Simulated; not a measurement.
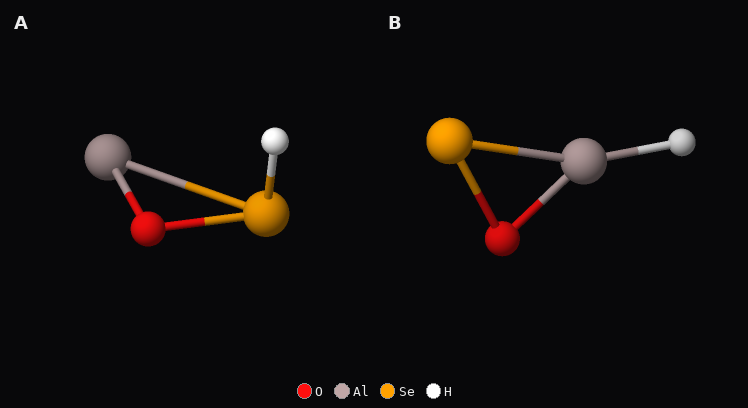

2 stationary structures of one formula. Geometries: PBE0-D4/def2-TZVP. Electronic energies: RHF-CCSD(T) (frozen core)/def2-TZVPP, without zero-point energy. No frequency run is at hand to confirm each as a minimum.

### Which structure is the most stable?

A is lowest (C1); B lies 12.4 kJ/mol above it (Cs).

Give E(B) − E(A) in kJ/mol at these levels too: PBE-D4/def2-TZVPP; RHF-CCSD(T) (frozen core)/def2-TZVPP; r2SCAN-D4/def2-TZVPP; ωB97M-V/def2-TZVPP; B3LYP-D4/def2-TZVPP; PBE0-D4/def2-TZVPP; PBE0-D4/def2-TZVP.

```json
{"level": "PBE-D4/def2-TZVPP", "E(B) − E(A) (kJ/mol)": "+12.1"}
{"level": "RHF-CCSD(T) (frozen core)/def2-TZVPP", "E(B) − E(A) (kJ/mol)": "+12.4"}
{"level": "r2SCAN-D4/def2-TZVPP", "E(B) − E(A) (kJ/mol)": "−5.1"}
{"level": "ωB97M-V/def2-TZVPP", "E(B) − E(A) (kJ/mol)": "+20.1"}
{"level": "B3LYP-D4/def2-TZVPP", "E(B) − E(A) (kJ/mol)": "+16.2"}
{"level": "PBE0-D4/def2-TZVPP", "E(B) − E(A) (kJ/mol)": "+12.4"}
{"level": "PBE0-D4/def2-TZVP", "E(B) − E(A) (kJ/mol)": "+11.9"}
```

Time and hardware: 14 timed runs behind this (inputs of 4 atoms) took 1.1 to 12 s of wall time each (median 2.3 s), on 2 threads of Arm Neoverse V2. The hosts were shared with other jobs. The program was a development build.
